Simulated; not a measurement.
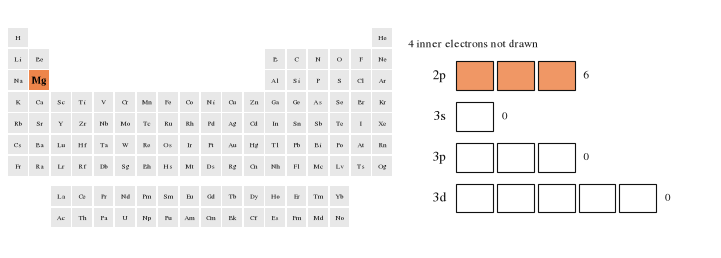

Fig. 1: Left, the place of magnesium in the periodic table; right, the outer shells as the input fills them: a box for each of the 2l + 1 orbitals, shaded by the share of the shell that is filled, with the electron count at the right.

**Mg²⁺: atomic calculation**

System: the magnesium ion Mg²⁺ in the configuration [Ne].
Method: non-relativistic Kohn-Sham, PBE, spin-polarised, spherical densities, point nucleus (the in-house radial solver).

## Input
```
Z 12
configuration [Ne] 3s0 3p0 3d0
relativity non-relativistic
functional pbe,pbe
spin polarised
nucleus point
```

Energies in input and log are in hartree, lengths in bohr.

## The program's output
```
1s      1   1.0000         -46.95527367
2s      1   1.0000          -3.66183181
2p      1   3.0000          -2.45182935
3s      1   0.0000          -0.67137717
3p      1   0.0000          -0.47354836
3d      1   0.0000          -0.26030920
1s      2   1.0000         -46.95527367
2s      2   1.0000          -3.66183181
2p      2   3.0000          -2.45182935
3s      2   0.0000          -0.67137717
3p      2   0.0000          -0.47354836
3d      2   0.0000          -0.26030920
Etot -199.11173676916175
Ekin 198.77681768204565
Encl -469.74538592145836
Eh 87.77876622551793
Exc -15.921934755266957
err 3.0741479161660024e-10
it 15
```

## Orbitals

| orbital | occupation | energy (eV) | ⟨r⟩ (bohr) | outer maximum (bohr) |
| --- | --- | --- | --- | --- |
| 1s up | 1 | −1277.7 | 0.1309 | 0.0854 |
| 1s down | 1 | −1277.7 | 0.1309 | 0.0854 |
| 2s up | 1 | −99.644 | 0.6967 | 0.548 |
| 2s down | 1 | −99.644 | 0.6967 | 0.548 |
| 2p up | 3 | −66.718 | 0.6841 | 0.478 |
| 2p down | 3 | −66.718 | 0.6841 | 0.478 |

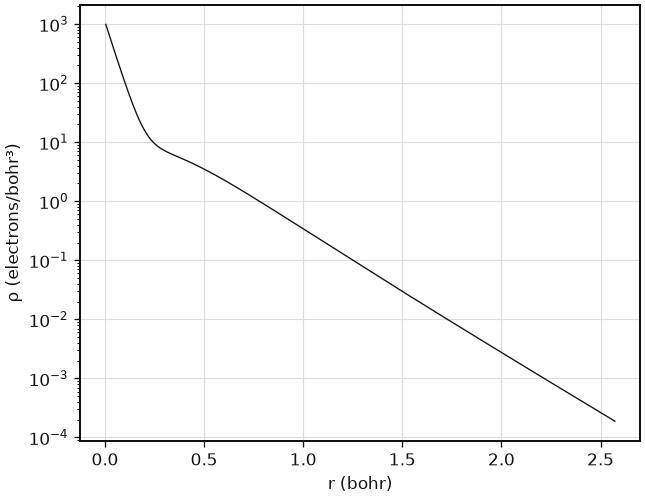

Fig. 2: The electron density ρ(r) on a logarithmic scale. The density falls from 990 electrons/bohr³ at the inner end (r = 0.0042 bohr) to 0.001 at r = 2.22 bohr, a common measure of the size of an atom or ion. At the nucleus d ln ρ/dr is −24 per bohr, near the cusp value −2Z = −24. The steps in the slope mark the shells; the radial density has its minima at 0.24 bohr.

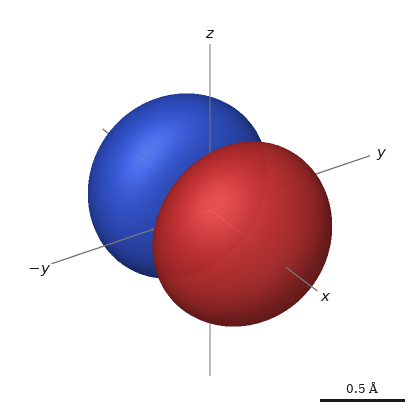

Fig. 3: One occupied orbital is shown. The surface of constant |ψ| that holds about 95 % of the electron is drawn, red where ψ is positive and blue where it is negative. The radial function comes from the spherical calculation and is multiplied by a real spherical harmonic; the overall sign is chosen so that the largest lobe of P(r) is positive. It is 2p(x). It has the nodal plane yz and no radial node. The maximum of P² lies at 0.478 bohr, ⟨r⟩ = 0.684 bohr, 90 % of the charge lies within 1.16 bohr, and the eigenvalue is −66.7 eV, with 6 electrons in the shell.

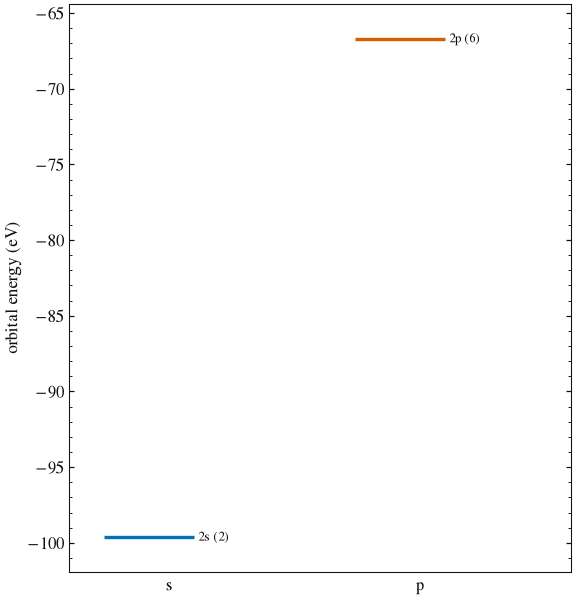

Fig. 4: The outer levels are drawn by angular momentum (occupations in brackets). The highest occupied level is 2p at −66.7 eV. From the top down the occupied levels run 2p (−66.7 eV), 2s (−99.6 eV).

## Key numbers

| quantity | value |
| --- | --- |
| outcome | converged |
| total energy | −199.111737 hartree |
| kinetic energy | 198.776818 hartree |
| electron–nucleus energy | −469.745386 hartree |
| Hartree energy | 87.778766 hartree |
| exchange–correlation energy | −15.921935 hartree |
| radius at density 0.001 e/bohr³ | 2.22 bohr |
| SCF iterations | 15 |
| hardware | 1 CPU thread, shared host |
| wall time | 1.3 s |
